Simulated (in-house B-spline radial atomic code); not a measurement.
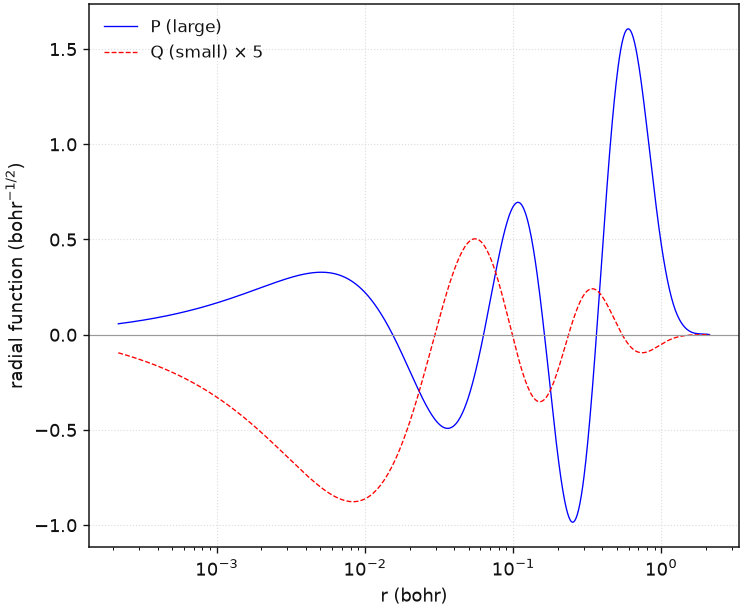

The uranium ion U³²⁺ in the configuration [He] 2s2 2p5 3s2 3p6 3d10 4s2 4p6 4d10 4f14 5s1 (2p1/2: 1, 2p3/2: 4). Computed with an in-house B-spline radial code: Dirac-Hartree-Fock, average of configuration, Fermi nucleus, basis-set limit.

The plot shows the large and small radial components of the 5s1/2 spinor.

> Describe it and give its main numbers.

The spinor has κ = −1: the large component has l = 0 and 4 radial nodes (r = 0.0154, 0.0631, 0.162 and 0.364 bohr), the small one has l = 1. The small component carries 0.15 % of the norm; ⟨r⟩ = 0.603 bohr and the eigenvalue is −1143 eV.

The run behind this took 0.92 s (wall time) on one thread (processor not recorded).
